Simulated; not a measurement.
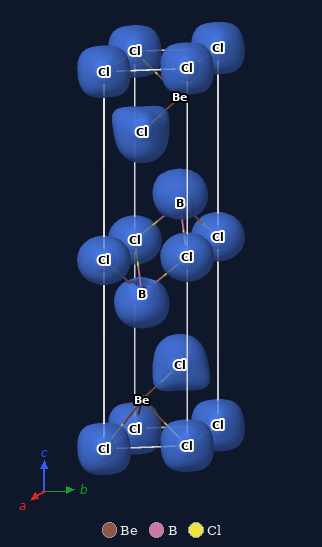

Figure 1: BeBCl2. Isosurface of the ELF at 0.75 (blue), seen slightly off an axis. Only the valence region is drawn (cores and ρ < 0.01 e/Å³ removed). Sticks mark near contacts.

Space group P-3m1; a structure generated by program, which may or may not match a known phase.

All numbers below come from an electronic-structure code, DFT PBE, scalar-relativistic, plane waves, PAW.

### Where are the electrons localised?

The surface consists of two lobes on B, pointing away from the bonds (lone pairs) and four regions wrapped around Cl (the valence shell of each), counted in one cell of 8 atoms. Regions shared between cells count once.

Values along some short contacts:
Be–Cl (2.14 Å): the ELF peaks at about 0.90 in the valence shell of Cl, 0.9 Å from its nucleus, and is about 0.85 at the midpoint. B–Cl (2.48 Å): the ELF peaks at about 0.85 in the valence shell of Cl, 0.7 Å from its nucleus, and drops to about 0.40 between the two atoms.

The PBE cell relaxation behind this (8 atoms in its input) took 57 s on one thread of Intel Xeon at 2.7 GHz, with a peak memory of 0.54 GiB. The host was shared with other jobs. The program was a development build.
